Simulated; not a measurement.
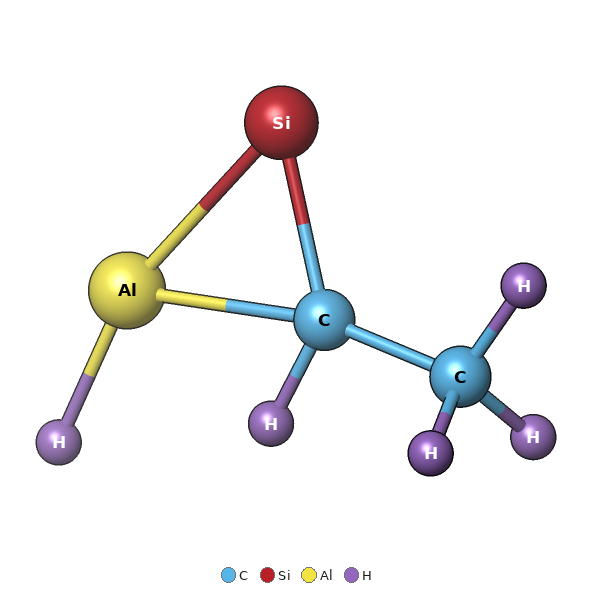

Ball-and-stick drawing of a structure.

Question: What is the molecular formula?

Answer: C₂H₅AlSi, 9 atoms: 2 carbon, 5 hydrogen, 1 aluminium and 1 silicon.

Question: How many sets of symmetry-equivalent atoms are there?

Answer: 8: 1 C, 1 C, 1 Si, 1 Al, 1 H, 2 H, 1 H, 1 H.

More results for the same structure follow; atom numbers are the same in all pictures, views and colours differ. Computed geometry: PBE0-D4/def2-TZVP optimisation. No frequency run is at hand to confirm it as a minimum.

### Shape

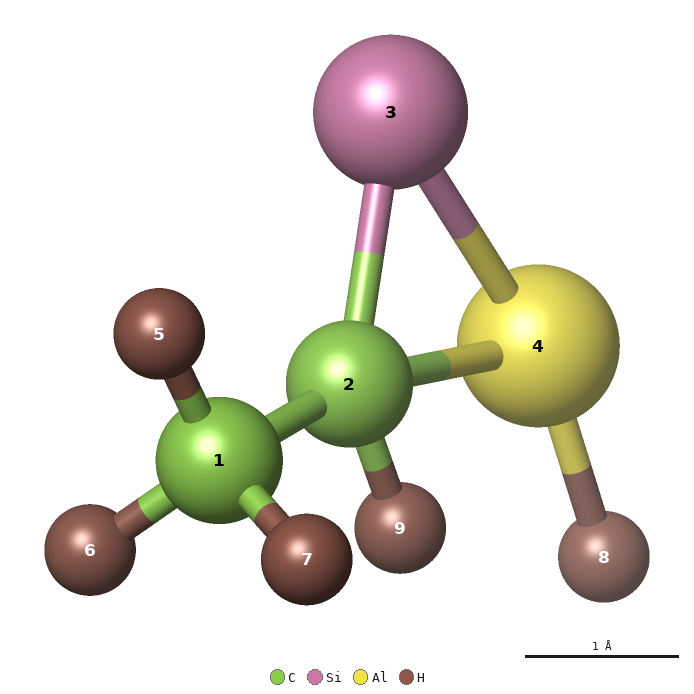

Atoms carry their numbers in the input. No frequency run is at hand to confirm it as a minimum.

Question: Which bond is the longest?

Answer: Si3–Al4, 2.297 Å.

Question: What is the dihedral angle C1–C2–Si3–Al4?

Answer: 180° in size, that is anti.

### Dipole moment

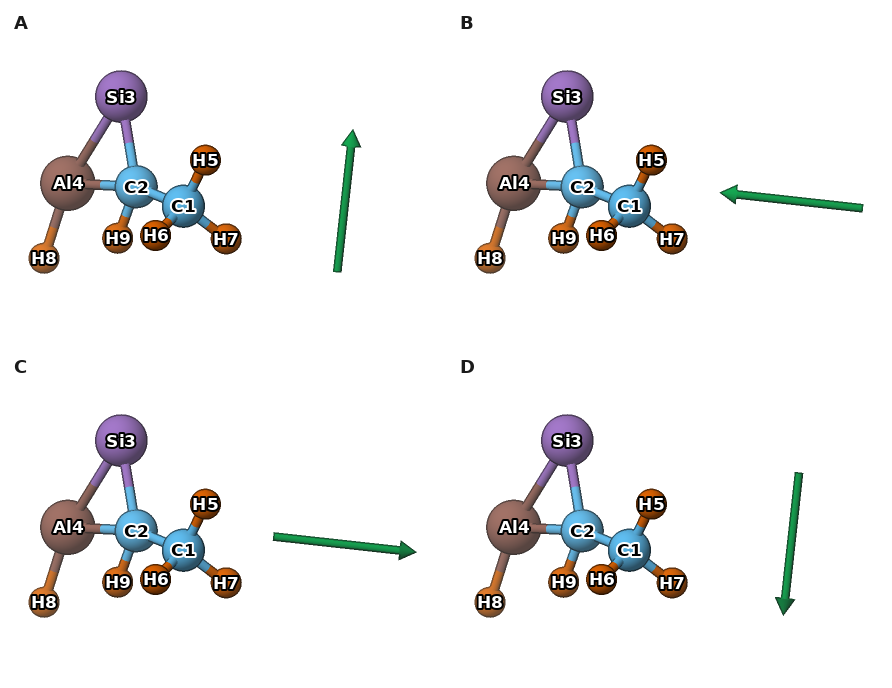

The same molecule four times, each with an arrow. No frequency run is at hand to confirm it as a minimum. Properties computed with RKS PBE0-D4/def2-TZVP.

Question: Which arrow points along the dipole moment, from the negative to the positive end?

Answer: D. The dipole moment is 1.62 D; it points from the side of Si3 to the side of H8 (the outermost atoms at the two ends).

### Electronic properties

No frequency run is at hand to confirm it as a minimum. Method: RKS B3LYP-D4/def2-TZVPP.

Question: Estimate the dispersion correction.

Answer: −32.1 kJ/mol.

### Charges

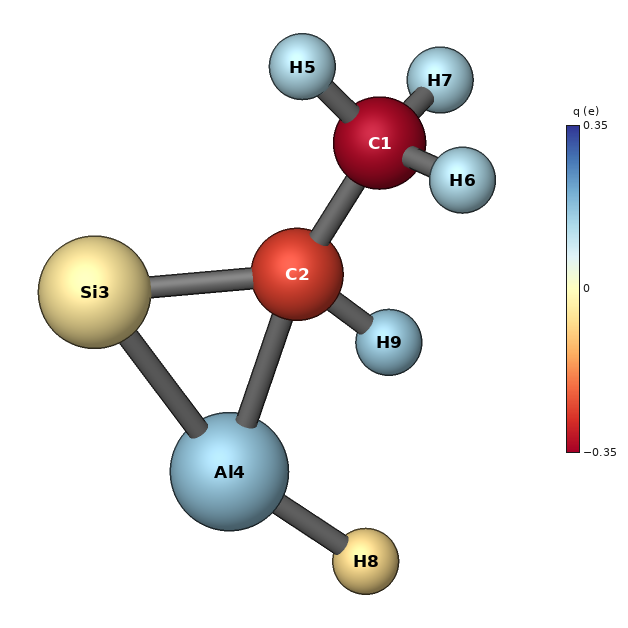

Atoms are coloured by their Mulliken charges. No frequency run is at hand to confirm it as a minimum. Method: RKS PBE0-D4/def2-TZVP.

Give the Mulliken charges atom by atom.

```
atom  value (e)
  C1      −0.34
  C2      −0.26
 Si3      −0.05
 Al4       0.17
  H5       0.13
  H6       0.13
  H7       0.13
  H8      −0.07
  H9       0.16
```

Mulliken values depend strongly on the basis set and can even reverse the polarity of a bond.

Wall-clock times with 9 atoms in the input: B3LYP-D4/def2-TZVPP, 3.6 s; PBE0-D4/def2-TZVP, 30 s. They ran on 2 threads of Arm Neoverse V1. Launch command: `dft run in.yaml --threads 2 --pin off --events-out ev --progress --plain --max-ram 4352MiB`. This isn't a like-for-like benchmark. The hosts were shared, and the program was a development build.
